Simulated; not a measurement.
# TlBr3 (model cell, started as ReO3 type), mode at Γ of 47.7i cm⁻¹, pattern of space group no. 99: energy from the parent against largest atomic shift, fitted and tested on a withheld row

System: TlBr3 (model cell, started as ReO3 type), mode at Γ of 47.7i cm⁻¹, pattern of space group no. 99, 1 Tl and 3 Br in the cell. Cell as run: a = 5.518, b = 5.518, c = 5.518 Å, angles 90.0, 90.0, 90.0°, 4 atoms. From the study “TlBr3 (model cell, started as ReO3 type): a soft mode frozen in”.

Method: DFT PBEsol, scalar-relativistic, plane waves, norm-conserving pseudopotentials. Settings shared by all rows: cutoff 843.553 eV, 8×8×8 k-mesh, Methfessel-Paxton occupations, smearing width 0.2 eV. Each path keeps the symmetry of its pattern, so a lower phase may lie along a pattern not tried. An optical mode within 15 cm⁻¹ of zero is at the mercy of small errors in the force constants, and even its sign is uncertain. Spin-orbit coupling is left out, which can matter for the heavy elements here. A phonon run warned that its eigensolver left some bands unconverged in a pass. The starting cell was built on a prototype and not taken from a measurement, so the phase need not exist.

The table, with one value held back:

| largest atomic shift (Å) | energy from the parent (meV/atom) |
| --- | --- |
| 0 | 0.00 |
| 0.04 | -0.44 |
| 0.08 | -1.73 |
| 0.14 | ? |
| 0.22 | -11.14 |
| 0.32 | -17.51 |
| 0.45 | -14.98 |
| 0.6 | 16.25 |

Fit the rows given and predict the energy from the parent at largest atomic shift = 0.14 Å.

**Law.** Measured from the parent, where it is zero, the energy is expanded in even powers of the amplitude, as for a mode whose two signs are alike. In symbols, E = c2 u² + c4 u⁴ + c6 u⁶, with energy from the parent in meV/atom.

**Fit.** Least squares on 6 rows gives c2 = -287.167, c4 = 1219.41 and c6 = -823.157.

| largest atomic shift (Å) | computed | fit | computed − fit |
| --- | --- | --- | --- |
| 0.04 | -0.44 | -0.456 | 0.016 |
| 0.08 | -1.73 | -1.788 | 0.058 |
| 0.22 | -11.14 | -11.136 | -0.004 |
| 0.32 | -17.51 | -17.503 | -0.007 |
| 0.45 | -14.98 | -14.983 | 0.003 |
| 0.6 | 16.25 | 16.250 | 0.000 |

The quadratic term is negative, so the parent is unstable along this mode; the fit's minimum lies at u = 0.37 Å, 18.6 meV/atom down.

**Prediction.** At largest atomic shift = 0.14 Å the law predicts -5.166 meV/atom. The computed value is -5.08 meV/atom, 0.086 above the prediction (1.7 % of it). The row lies between fitted rows, so this is an interpolation. The miss is 3.5 times the rms residual of the fit, 0.025.

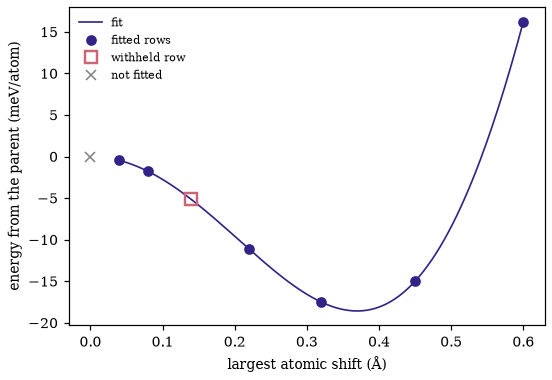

The rows, the fitted law and the withheld row.

Wall times in the study that this comes from, which may hold more runs than are used here (PBEsol, TlBr3, cutoff 843.6 eV), all on 4 threads of AMD EPYC 7R13 (Zen 3), shared host:

| run | atoms | k-mesh | q-mesh | runs | wall time |
| --- | --- | --- | --- | --- | --- |
| SCF | 4 | 4×4×4 | – | 1 | 1.6 s |
| cell relaxation | 4 | 8×8×8 | – | 2 | 9.7 to 14 s each |
| DFPT phonons | 4 | 8×8×8 | – | 1 | 97 s |
| DFPT phonons | 4 | 8×8×8 | 2×2×2 | 1 | 6.8 min |
| SCF | 8 | 6×6×4 | – | 8 | 16 to 19 s each |
| cell relaxation | 8 | 6×6×4 | – | 1 | 1.8 min |
| cell relaxation | 8 | 8×8×4 | – | 1 | 1.9 min |
| DFPT phonons | 8 | 8×8×4 | – | 1 | 17 min |
| SCF | 4 | 8×8×8 | – | 8 | 3.1 to 10 s each |

[Hosts, paths, dates, database ids (printed as entryN), source tags and the programs' standing remarks are cut or masked in the printed files.]
